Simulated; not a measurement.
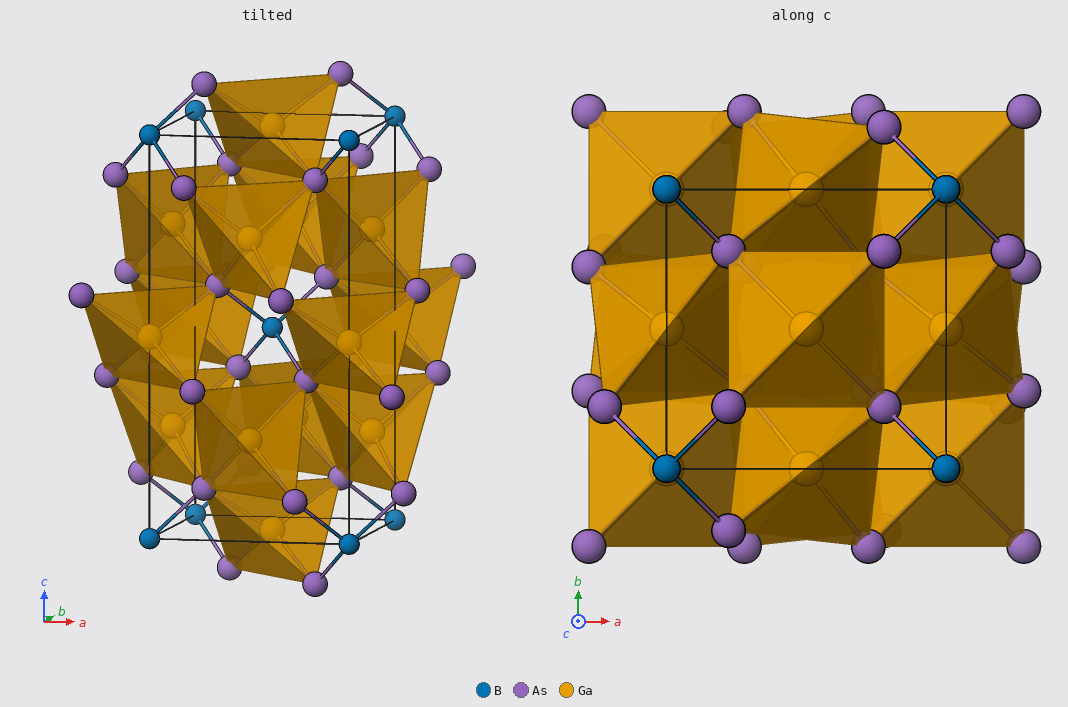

Structure drawing (polyhedral), viewed slightly off an axis and along the c axis. Thin lines show the conventional unit cell, with boundary atoms drawn in all their periodic places. Some neighbours outside the box are added.

Ga₃BAs₄, space group I-42m (No. 121), a = 5.454 Å, b = 5.454 Å, c = 10.837 Å, α = 90.00°, β = 90.00°, γ = 90.00°. Origin of the cell: a structure type filled with these elements by a generator (whether the compound takes this form wasn't checked). Earlier steps of the study, as a rule a relaxation of our own, may have changed the cell and positions, so they can lie some per cent off the listed ones. A calculation with the program used it as input.

This one geometry was computed with an electronic-structure code (DFT, plane waves, PAW) at five levels of theory: PBE0, r2SCAN, HSE06, PBE with spin-orbit coupling and PBE. It was relaxed beforehand with r2SCAN.

**Which level gives the highest pressure at this volume, and what does that say about its equilibrium volume?**

Highest: PBE with spin-orbit coupling (2.6 GPa) and PBE (2.6 GPa), which points to the largest equilibrium volume. Lowest, with the smallest volume: PBE0 (0.1 GPa), r2SCAN (0.0 GPa) and HSE06 (0.3 GPa). Levels within 0.5 GPa of each other can't be told apart.

**How does the band gap change with the level of theory?**

PBE with spin-orbit coupling: a gap of 0.77 eV, direct; PBE: a gap of 0.88 eV, direct; r2SCAN: a gap of 1.19 eV, indirect; HSE06: a gap of 1.60 eV, indirect; PBE0: a gap of 2.22 eV, indirect.

**Collect the results in a table.**

| level | cutoff (eV) | k-mesh of the run's cell | gap (eV) | pressure (GPa) |
| --- | --- | --- | --- | --- |
| PBE0 | 420 | 4×4×4 | 2.22 | 0.1 |
| r2SCAN | 500 | 6×6×6 | 1.19 | 0.0 |
| HSE06 | 420 | 4×4×4 | 1.60 | 0.3 |
| PBE with spin-orbit coupling | 420 | 6×6×6 | 0.77 | 2.6 |
| PBE | 420 | 6×6×6 | 0.88 | 2.6 |

Gaps are taken on the k-mesh, the band path or extra points of each run.

Run times: 5 timed runs behind this (inputs of 8 atoms) needed 21 s to 4.3 min of wall time each (median 94 s), on 4 threads of Arm Neoverse V1. Of these: PBE band structure, 21 s; r2SCAN single point, 26 s; PBE0 single point, 4.2 min; HSE06 single point, 4.3 min. Launch command: `dft run input.yaml --threads 4 --pin off --max-ram 6451MiB --backend cpu --events-out ev --progress --plain --runs-dir out`. Each time covers all that its run computed. The hosts were shared, and the program was a development build.
